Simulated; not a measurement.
## Ca on Pt(100): change of the work function

Wanted: Δφ(θ) for Ca/Pt(100), starting from the hollow site.

Main program and level: unnamed code; plane-wave DFT, r2SCAN, built-in PAW, in the first sound run; inputs show where later runs differ.

### Step 1. Set-up

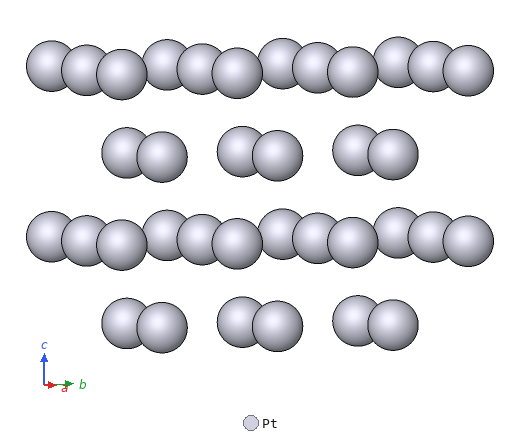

The cell as given, from the side, with the c axis up (platinum light grey). 2×3×1 cells are drawn. Some periodic images of atoms are drawn too.

The cell holds 4 atoms: 4 Pt. Its edges and angles: a = 2.772 Å, b = 2.772 Å, c = 23.880 Å, α = 90.0°, β = 90.0°, γ = 90.0°. Vacuum lies along c.

### Step 2. The clean slab

The bare slab comes first, as the zero from which every change is counted. The two lowest layers are held at bulk places and the upper ones relax. The dipole correction removes the false field that a one-sided slab makes across the periodic vacuum, so each face gets a flat vacuum level of its own.

Input file input.yaml:

```yaml
crystal:
  lattice:
    - [2.7718585823, 0.0, 0.0]
    - [0.0, 2.7718585823, 0.0]
    - [0.0, 0.0, 23.88]
  atoms:
    - { symbol: Pt, position: [0.5, 0.5, 0.3768844221] }
    - { symbol: Pt, position: [0.0, 0.0, 0.458961474] }
    - { symbol: Pt, position: [0.5, 0.5, 0.541038526] }
    - { symbol: Pt, position: [0.0, 0.0, 0.6231155779] }
kpoints:
  mp_grid: { grid: [11, 11, 1] }
hamiltonian:
  xc: r2scan
scf:
  occupations: { method: fermi_dirac, width: 0.1 }
  convergence: { dr2_threshold: 1.0e-08 }
efield:
  axis: 3
  dipole_correction: true
  ramp_position: 0.97
  ramp_width: 0.06
relax:
  f_tol: 0.02
  max_steps: 60
  constraints: [{ sites: [0, 1] }]
output:
  write_potential: true
  write_density: true
  volumetric_format: npy
```

Started as:

```
dft run input.yaml --threads 4 --pin off --max-ram 12288MiB --backend cpu --events-out ev --progress --plain --runs-dir out
```

Numbers of over 12 decimals in the logs are rounded to 6 here.

What it wrote:

```text
Engine: dft, aarch64-unknown-linux-gnu
Pseudopotentials: kind: paw
Pseudopotential: Pt, paw, valence charge 18, recommended cutoff 500 eV (meta_gga), Pt.paw
Functional definition: r2SCAN
  parameter k0 = 0.174
  parameter k1 = 0.065
  parameter a1 = 4.9479
  exchange = r2scan_x(k0 = k0, k1 = k1, a1 = a1)
  correlation = r2scan_c
Crystal: 4 atoms, lattice volume = 183.475 Å³
Basis set: ecut = 500 eV, 4599 PW (Γ), exchange–correlation on 96×96×720 points (64 copies of the dense FFT grid, shifted against one another)
Bands: 44, of which v1, the nominal top of the filled ones, is band 36 counted from 1 (35 counted from 0)
Symmetry: 8 space group operations
k-points: 21 of 121
Non-local potential: Pt, projectors of the file, l = 0: 3, l = 1: 2, l = 2: 2, l = 3: 1
PAW form: soft (Blöchl's): semilocal exchange-correlation on the pseudo side does not see the compensation charge
PAW frozen core: Pt, regenerated for the run's functional (the file was generated under x = pbe(κ = 0.804, μ = 0.219515), c = pbe(β = 0.066725))
PAW one-centre angular grid: Pt, 590 points (default); XC on 160 Gauss nodes
Initial density: superposition of atomic densities (neutral atoms: chi_scale 0, normalization atom), corrected by the library's trained network
Initial wavefunctions: pseudopotential atomic-orbital guess
Functional: x = r2scan, c = r2scan; τ floored in thin density (d = 2e-4 eV/Å³)
SCF iter   1: F=—  HF=-50145.280905 eV  |F-HF|=—  |Δ(HF+E_count)|=         —  Δρ=1.07e-2  dr2=4.07e-1  dr2_τ=5.21e-2  ethr=1.77e-3  p=0.000 e·Å  D=8.17e-14 V/Å  ΔV_dip=-0.00 eV  dr2_dipole=1.24e-7  V_vac-E_F(+/−)=5.62/5.62 eV  ⟨swp⟩=8.0  Hψ=4217  notcnv=0  defer=8
efield: sawtooth ramp at fractional position 0.9700 (set: `efield.ramp_position`, or a place that a band, a saddle search or an elastic batch's reference lends), width 0.0600; the density the first Hamiltonian is built on has a dipole p = 0.000 e·Å; the dipole correction subtracts the counter field D = 8.17e-14 V/Å, which shifts the + side's vacuum level by -0.00 eV against the − side's; the planar-averaged density in the ramp window peaks in size at 4.8e-6 e/Å³
preconditioner: auto → LDOS  [metal: Δε(μ)=0.008 eV  Ē_g=7.891 eV  σ=0.100 eV  W_gap=0.02  n_scr=36 (ndim 8)  ℏωp=17.3 eV  f_vac=0.606  D(μ)=6.57/eV (n_scr^D=54)  β→1.0]
SCF iter   2: F=—  HF=-50145.328664 eV  |F-HF|=—  |Δ(HF+E_count)|=   4.78e-2  Δρ=8.08e-3  dr2=1.45e-1  dr2_τ=1.35e-2  ethr=5.66e-4  p=-0.000 e·Å  D=-5.49e-5 V/Å  ΔV_dip=0.00 eV  dr2_dipole=2.46e-7  V_vac-E_F(+/−)=5.68/5.68 eV  ⟨swp⟩=2.8  Hψ=1688  notcnv=0  defer=19
SCF iter   3: F=—  HF=-50145.302967 eV  |F-HF|=—  |Δ(HF+E_count)|=   2.57e-2  Δρ=2.58e-3  dr2=7.01e-2  dr2_τ=2.07e-3  ethr=2.01e-4  p=-0.000 e·Å  D=-1.72e-5 V/Å  ΔV_dip=0.00 eV  dr2_dipole=5.91e-9  V_vac-E_F(+/−)=5.67/5.67 eV  ⟨swp⟩=3.0  Hψ=2118  notcnv=0  defer=19
SCF iter   4: F=—  HF=-50145.299499 eV  |F-HF|=—  |Δ(HF+E_count)|=   3.47e-3  Δρ=1.83e-3  dr2=1.13e-2  dr2_τ=3.28e-4  ethr=9.73e-5  p=0.000 e·Å  D=3.03e-6 V/Å  ΔV_dip=-0.00 eV  dr2_dipole=5.15e-9  V_vac-E_F(+/−)=5.73/5.73 eV  ⟨swp⟩=1.9  Hψ=1048  notcnv=0  defer=19
SCF iter   5: F=—  HF=-50145.298493 eV  |F-HF|=—  |Δ(HF+E_count)|=   1.01e-3  Δρ=4.96e-4  dr2=1.09e-3  dr2_τ=1.72e-5  ethr=1.57e-5  p=0.000 e·Å  D=2.68e-6 V/Å  ΔV_dip=-0.00 eV  dr2_dipole=2.35e-9  V_vac-E_F(+/−)=5.72/5.72 eV  ⟨swp⟩=2.2  Hψ=1255  notcnv=0  defer=19
SCF iter   6: F=—  HF=-50145.298504 eV  |F-HF|=—  |Δ(HF+E_count)|=   1.12e-5  Δρ=1.01e-4  dr2=7.87e-5  dr2_τ=2.84e-6  ethr=1.51e-6  p=0.000 e·Å  D=3.18e-7 V/Å  ΔV_dip=-0.00 eV  dr2_dipole=2.64e-11  V_vac-E_F(+/−)=5.71/5.71 eV  ⟨swp⟩=2.1  Hψ=1404  notcnv=0  defer=19
SCF iter   7: F=—  HF=-50145.298497 eV  |F-HF|=—  |Δ(HF+E_count)|=   7.26e-6  Δρ=4.46e-5  dr2=3.27e-6  dr2_τ=3.84e-7  ethr=1.09e-7  p=0.000 e·Å  D=8.97e-7 V/Å  ΔV_dip=-0.00 eV  dr2_dipole=8.28e-11  V_vac-E_F(+/−)=5.71/5.71 eV  ⟨swp⟩=2.3  Hψ=1410  notcnv=0  defer=19
SCF iter   8: F=—  HF=-50145.298599 eV  |F-HF|=—  |Δ(HF+E_count)|=   1.03e-4  Δρ=1.59e-5  dr2=7.61e-7  dr2_τ=1.09e-7  ethr=4.54e-9  p=0.000 e·Å  D=4.40e-7 V/Å  ΔV_dip=-0.00 eV  dr2_dipole=7.58e-12  V_vac-E_F(+/−)=5.71/5.71 eV  ⟨swp⟩=3.4  Hψ=1936  notcnv=0  defer=19
SCF iter   9: F=—  HF=-50145.298599 eV  |F-HF|=—  |Δ(HF+E_count)|=   2.03e-8  Δρ=5.76e-6  dr2=8.82e-8  dr2_τ=3.96e-9  ethr=1.06e-9  p=0.000 e·Å  D=1.31e-7 V/Å  ΔV_dip=-0.00 eV  dr2_dipole=1.32e-12  V_vac-E_F(+/−)=5.71/5.71 eV  ⟨swp⟩=2.0  Hψ=1317  notcnv=0  defer=19
SCF iter  10: F=-50145.298599 eV  HF=-50145.298599 eV  |F-HF|=2.04e-9  |Δ(HF+E_count)|=   7.76e-9  Δρ=8.26e-7  dr2=1.17e-9  dr2_τ=5.37e-11  ethr=1.39e-11  p=0.000 e·Å  D=6.37e-8 V/Å  ΔV_dip=-0.00 eV  dr2_dipole=7.45e-15  V_vac-E_F(+/−)=5.71/5.71 eV  ⟨swp⟩=9.0  Hψ=7309  notcnv=0
SCF 1 converged in 10 iterations: F = -50145.298599 eV  dr2 = 1.17e-9
  greatest PAW one-centre occupation: 1.000 electrons in one spin orbital (limit 2), on the Pt atom at site 2 (counted from 0), in its partial waves of l = 0
relax step   1: F+E_penalty+E_count = -50145.29859924 eV  Δ(F+E_penalty+E_count) = +0.000e0 eV  max|allowed force component| = 2.408e-1 eV/Å  Δτ_max = 0.0000 Å  (10 SCF iters, accepted)
Initial density: handed on by an earlier stage of this run
Initial wavefunctions: those handed on with the density
iter 1 solved again at ethr=1.64e-3 eV; its pass at ethr=3.10e-3 eV (dr2=1.18e0 eV) is discarded
SCF iter   1: F=—  HF=-50144.949561 eV  |F-HF|=—  |Δ(HF+E_count)|=         —  Δρ=7.24e-3  dr2=1.12e0  dr2_τ=1.14e0  ethr=1.64e-3  p=0.000 e·Å  D=1.93e-7 V/Å  ΔV_dip=-0.00 eV  dr2_dipole=4.16e-1  V_vac-E_F(+/−)=5.65/5.65 eV  ⟨swp⟩=1.1  Hψ=3077  notcnv=0  defer=18
efield: sawtooth ramp at fractional position 0.9700 (set: `efield.ramp_position`, or a place that a band, a saddle search or an elastic batch's reference lends), width 0.0600; the density the first Hamiltonian is built on has a dipole p = 0.000 e·Å; the dipole correction subtracts the counter field D = 1.93e-7 V/Å, which shifts the + side's vacuum level by -0.00 eV against the − side's; the planar-averaged density in the ramp window peaks in size at 6.2e-6 e/Å³
preconditioner: auto → LDOS  [metal: Δε(μ)=0.019 eV  Ē_g=7.936 eV  σ=0.100 eV  W_gap=0.05  n_scr=36 (ndim 8)  ℏωp=17.3 eV  f_vac=0.611  D(μ)=6.08/eV (n_scr^D=46)  β→1.0]
SCF iter   2: F=—  HF=-50145.314760 eV  |F-HF|=—  |Δ(HF+E_count)|=   3.65e-1  Δρ=4.29e-3  dr2=1.47e-1  dr2_τ=9.42e-3  ethr=1.55e-3  p=0.014 e·Å  D=1.34e-2 V/Å  ΔV_dip=-0.32 eV  dr2_dipole=5.11e-2  V_vac-E_F(+/−)=5.41/5.73 eV  ⟨swp⟩=2.3  Hψ=1113  notcnv=0  defer=18
[...]
SCF iter   8: F=—  HF=-50145.302715 eV  |F-HF|=—  |Δ(HF+E_count)|=   1.13e-4  Δρ=6.82e-6  dr2=4.41e-7  dr2_τ=1.00e-8  ethr=3.26e-9  p=0.000 e·Å  D=3.29e-4 V/Å  ΔV_dip=-0.01 eV  dr2_dipole=1.22e-9  V_vac-E_F(+/−)=5.70/5.71 eV  ⟨swp⟩=2.0  Hψ=1187  notcnv=0  defer=19
SCF iter   9: F=—  HF=-50145.302715 eV  |F-HF|=—  |Δ(HF+E_count)|=   1.33e-8  Δρ=2.55e-6  dr2=2.63e-8  dr2_τ=1.50e-9  ethr=6.13e-10  p=0.000 e·Å  D=3.05e-4 V/Å  ΔV_dip=-0.01 eV  dr2_dipole=6.21e-13  V_vac-E_F(+/−)=5.70/5.71 eV  ⟨swp⟩=2.2  Hψ=1306  notcnv=0  defer=19
SCF iter  10: F=-50145.302715 eV  HF=-50145.302715 eV  |F-HF|=9.90e-10  |Δ(HF+E_count)|=   5.14e-9  Δρ=1.23e-6  dr2=3.94e-9  dr2_τ=2.27e-10  ethr=1.39e-11  p=0.000 e·Å  D=3.02e-4 V/Å  ΔV_dip=-0.01 eV  dr2_dipole=3.81e-13  V_vac-E_F(+/−)=5.70/5.71 eV  ⟨swp⟩=10.2  Hψ=6622  notcnv=0
SCF 3 converged in 10 iterations: F = -50145.302715 eV  dr2 = 3.94e-9
relax step   3: F+E_penalty+E_count = -50145.30271503 eV  Δ(F+E_penalty+E_count) = -4.116e-3 eV  max|allowed force component| = 1.659e-2 eV/Å  Δτ_max = 0.0374 Å  (10 SCF iters, accepted)
NSCF: frozen V_eff on 21 k-points
the band table was solved once a step of the walk had ended and its energy, with any forces and stress, was formed, with the checks that follow a solve (5227 applications of the Hamiltonian). They found nothing against the state; the energy, forces and stress were not computed again (output.eigenvalues in the input reference)
iter 1 solved again at ethr=5.34e-12 eV; its pass at ethr=3.10e-3 eV (dr2=3.84e-9 eV) is discarded
SCF iter   1: F=—  HF=-50145.302715 eV  |F-HF|=—  |Δ(HF+E_count)|=         —  Δρ=1.23e-6  dr2=3.94e-9  dr2_τ=2.27e-10  ethr=5.34e-12  p=0.000 e·Å  D=3.02e-4 V/Å  ΔV_dip=-0.01 eV  dr2_dipole=3.87e-13  V_vac-E_F(+/−)=5.70/5.71 eV  ⟨swp⟩=1.4  Hψ=3571  notcnv=0
efield: sawtooth ramp at fractional position 0.9700 (kept from the solve that this one continues, or follows in the run), width 0.0600; the density the first Hamiltonian is built on has a dipole p = 0.000 e·Å; the dipole correction subtracts the counter field D = 3.02e-4 V/Å, which shifts the + side's vacuum level by -0.01 eV against the − side's; the planar-averaged density in the ramp window peaks in size at 4.7e-6 e/Å³
preconditioner: auto → LDOS  [metal: Δε(μ)=0.012 eV  Ē_g=7.962 eV  σ=0.100 eV  W_gap=0.03  n_scr=36 (ndim 8)  ℏωp=17.3 eV  f_vac=0.609  D(μ)=6.25/eV (n_scr^D=46)  β→1.0]
iter 2 met the thresholds in force, and the SCF goes on: an eigenvalue changes by 6.47 meV, over its tolerance of 3.16 meV (output.eigenvalues, Limitations)
SCF iter   2: F=-50145.302715 eV  HF=-50145.302715 eV  |F-HF|=1.76e-9  |Δ(HF+E_count)|=   3.17e-9  Δρ=7.02e-7  dr2=2.90e-9  dr2_τ=7.83e-11  ethr=5.34e-12  p=0.000 e·Å  D=3.00e-4 V/Å  ΔV_dip=-0.01 eV  dr2_dipole=3.50e-11  V_vac-E_F(+/−)=5.70/5.71 eV  ⟨swp⟩=9.5  Hψ=6211  notcnv=0
iter 3 met the thresholds in force, and the SCF goes on: an eigenvalue changes by 6.20 meV, over its tolerance of 3.16 meV (output.eigenvalues, Limitations)
SCF iter   3: F=-50145.302715 eV  HF=-50145.302715 eV  |F-HF|=9.46e-11  |Δ(HF+E_count)|=  3.93e-10  Δρ=4.48e-7  dr2=9.29e-10  dr2_τ=2.43e-11  ethr=4.03e-12  p=0.000 e·Å  D=3.00e-4 V/Å  ΔV_dip=-0.01 eV  dr2_dipole=2.28e-12  V_vac-E_F(+/−)=5.70/5.71 eV  ⟨swp⟩=7.0  Hψ=6113  notcnv=0
Mixer restart at iter 3: flushing history
SCF iter   4: F=-50145.302714 eV  HF=-50145.302715 eV  |F-HF|=9.92e-7  |Δ(HF+E_count)|=   1.42e-8  Δρ=6.03e-6  dr2=7.78e-7  dr2_τ=9.27e-9  ethr=1.29e-12  p=0.000 e·Å  D=3.02e-4 V/Å  ΔV_dip=-0.01 eV  dr2_dipole=2.25e-7  V_vac-E_F(+/−)=5.70/5.71 eV  ⟨swp⟩=3.0  Hψ=1966  notcnv=0  κ⁻¹=1.0e0(r=1)
SCF iter   5: F=-50145.302715 eV  HF=-50145.302715 eV  |F-HF|=3.79e-7  |Δ(HF+E_count)|=   6.87e-9  Δρ=3.58e-6  dr2=2.75e-7  dr2_τ=3.33e-9  ethr=1.29e-12  p=0.000 e·Å  D=2.92e-4 V/Å  ΔV_dip=-0.01 eV  dr2_dipole=1.08e-7  V_vac-E_F(+/−)=5.70/5.71 eV  ⟨swp⟩=2.2  Hψ=1389  notcnv=0  κ⁻¹=1.1e-2(r=2)
SCF iter   6: F=-50145.302715 eV  HF=-50145.302715 eV  |F-HF|=3.97e-9  |Δ(HF+E_count)|=   6.32e-9  Δρ=6.03e-7  dr2=4.06e-9  dr2_τ=9.19e-11  ethr=1.29e-12  p=0.000 e·Å  D=3.00e-4 V/Å  ΔV_dip=-0.01 eV  dr2_dipole=1.60e-10  V_vac-E_F(+/−)=5.70/5.71 eV  ⟨swp⟩=7.4  Hψ=6334  notcnv=0
SCF 4 converged in 6 iterations: F = -50145.302715 eV  dr2 = 4.06e-9
NSCF: frozen V_eff on 21 k-points
the band table was solved once a step of the walk had ended and its energy, with any forces and stress, was formed, with the checks that follow a solve (4189 applications of the Hamiltonian). They found nothing against the state; the energy, forces and stress were not computed again (output.eigenvalues in the input reference)
WARN: The output density's exchange-correlation potential varies sharply where the density is thin. Do not read a vacuum level from v_tot or v_xc, or from such a field of the output density. On a cell that repeats whose density bears no net charge and no dipole along the vacuum's axis use v_es (v_loc + v_h of the components); under efield.dipole_correction with no amplitude use v_es + v_field, which holds any externa [...]
SCF converged after 6 iterations
an eigenvalue changed by more than its tolerance at an iteration that met the thresholds in force, so the SCF went on 2 times, its first undamped step at iteration 3: the last check found none over its tolerance
Free energy (F): -50145.302715 eV
Harris-Foulkes:  -50145.302715 eV  (|F-HF|=3.97e-9)
Internal energy: -50145.100258 eV  (E = F + TS)
E sigma→0 (E₀):  -50145.201486 eV
Entropy (-TS):   -0.202457 eV (-50.614 meV/atom)
Fermi energy:    3.733089 eV
Dipole field:    D = 0.000282 V/Å  (p = 0.000286 e·Å, saw-weighted, corrected)
Work function:   Φ+ = 5.7040 eV   Φ− = 5.7108 eV
Levels:          The Fermi level and band energies are counted from a zero that moves with the ramp; work functions are not
--- Per-component energies (eV) ---
  E_band       = -1957.392573
  E_kinetic    = 2548.764040
  E_local      = -118154.029913  (includes V_loc(G=0)·N_el)
  E_nonlocal   = 810.030860
  E_hartree    = 57644.756554
  E_xc         = -997.419133
  E_vxc        = -1346.171264  (∫ρ·V_xc dr)
  E_paw        = -37920.263556  (= ΣΔE_a)
  E_vpaw       = -1191.993066  (= ΣTr[D̂ρ^β])
  E_aug_tail   = 0.000597  (compensation charges beyond the density's cutoff)
  E_vtau       = 86.478248  (kinetic-family band-sum trace: ∫τ·v_τ [+ j·A + Jᵃ·Aᵃ] dr)
  E_efield     = 0.000000  (sawtooth field / dipole correction)
  E_vefield    = 0.000199  (∫n·V_field dr)
  E_ewald      = 45923.986270
  E_core_change = -0.925978  (= ΣΔE_core)
  E_smearing   = -0.202457  (= −TS)
  E_closure    = 0.000000  (closes the sum)
  Σ components = -50145.302715   (vs F -50145.302715, Δ=0.00e0)
--- Forces (eV/Å), atoms counted from 1 ---
  atom   1  Pt     0.00000000     0.00000000     0.23083973
  atom   2  Pt     0.00000000     0.00000000    -0.23026354
  atom   3  Pt    -0.00000000     0.00000000    -0.01658809
  atom   4  Pt     0.00000000     0.00000000     0.01600565
  max |Σ_I F_I| component: 6.24e-6 eV/Å
--- Band table (eV; the first three rows and the last of 21) ---
  k-point 0: bands = [... 32 lower, 2.8555, 3.0118, 3.0118, 3.6147, 3.8175, 4.0223, 4.0223, 4.1416, ... 4 higher]
  k-point 1: bands = [... 32 lower, 2.4292, 2.5374, 3.2798, 3.4178, 3.4412, 3.6968, 4.0829, 4.8041, ... 4 higher]
  k-point 2: bands = [... 32 lower, 2.1425, 2.2702, 3.1132, 3.1691, 3.4090, 3.7127, 4.0552, 5.8648, ... 4 higher]
  k-point 20: bands = [... 32 lower, 3.9182, 4.0754, 4.5837, 4.7080, 6.6080, 7.7961, 9.2542, 10.5776, ... 4 higher]
--- Relaxed structure (3 steps of the walk, 2 accepted, 0 SCFs on fresh bases) ---
  F+E_penalty+E_count = -50145.30271503 eV   max|allowed force component| = 1.659e-2 eV/Å
  atoms:
    - { symbol: Pt, position: [0.5, 0.5, 0.3768844221] }
    - { symbol: Pt, position: [0.0, 0.0, 0.458961474] }
    - { symbol: Pt, position: [0.5, 0.5, 0.540967] }
    - { symbol: Pt, position: [0, 0.0, 0.621551] }
```

Run time: 36 s. Hardware: 4 threads of Arm Neoverse V2, shared host; peak memory 0.93 GiB.

Step by step:

```
step  energy less that of the first step (eV)  largest force component (eV/Å)
   1                                   0.0000                          0.2408
   2                                   0.0016                          0.3054
   3                                  -0.0041                          0.0166
```

Relaxation step 2 was tried and not accepted.

Forces are held to the 8 operations that the run works with; a distortion that breaks them can't arise in this run.

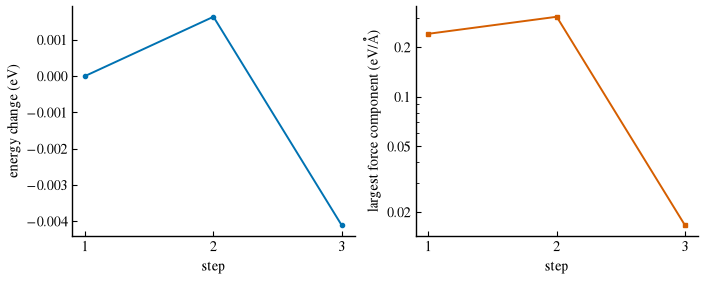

Energy and largest force along the relaxation.

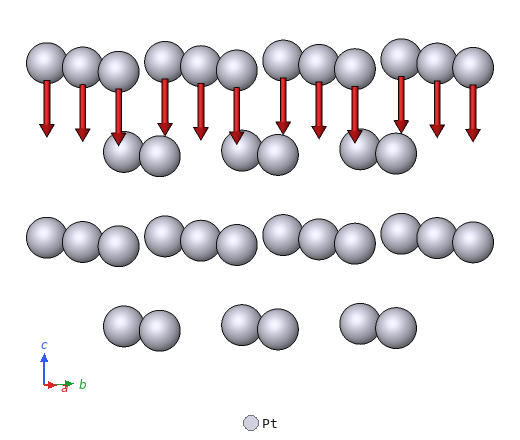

Displacements in the relaxation, exaggerated; the longest in the cell stands for 0.04 Å. 2×3×1 cells are drawn. Some periodic images of atoms are drawn too.

The atoms that moved most (Å):

| atom | dx | dy | dz | length |
| --- | --- | --- | --- | --- |
| Pt4 | 0.000 | 0.000 | -0.037 | 0.037 |

Final coordinates:

```xyz
4
Lattice="2.7719 0.0000 0.0000 0.0000 2.7719 0.0000 0.0000 0.0000 23.8800" Properties=species:S:1:pos:R:3
Pt    1.3859    1.3859    9.0000
Pt    0.0000    0.0000   10.9600
Pt    1.3859    1.3859   12.9183
Pt    0.0000    0.0000   14.8426
```

This step gave:

* energy at zero smearing: -50145.2015 eV
* work function, upper face: 5.704 eV
* dipole along the normal: 2.86e-4 e·Å

Running mean over 1.96 Å of the planar mean; the ramp of the sawtooth is left out. Electron's electrostatic potential energy less the Fermi level against z:

| z (Å) | electron's electrostatic potential energy less the Fermi level (eV) |
| --- | --- |
| 4 | 5.71 |
| 6 | 5.67 |
| 8 | -2.85 |
| 10 | -11.7 |
| 12 | -12.1 |
| 14 | -12.2 |
| 16 | -0.897 |
| 18 | 5.68 |
| 20 | 5.70 |

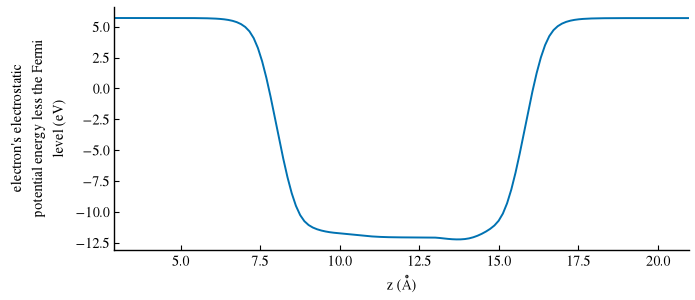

Electron's electrostatic potential energy less the Fermi level against z.

The relaxation took 3 steps and lowered the energy by 0.0041 eV; the largest force on the free atoms ends at 0.017 eV/Å.

The work function of the upper face is 5.70 eV.

(Part 1 of 6 ends here.)

[Logs are printed without paths, hosts, clocks, repeated set-up lines and the standing remarks that a program may print on its own settings, such as how far it seeks lower states.]

[Hosts, paths, dates, database ids (printed as entryN), source tags and the programs' standing remarks are cut or masked in the printed files.]

[Maps of the electrostatic potential energy from the program leave out the sawtooth potential of an applied field or a dipole correction, so their vacuum need not be flat; planar profiles and work functions include it.]
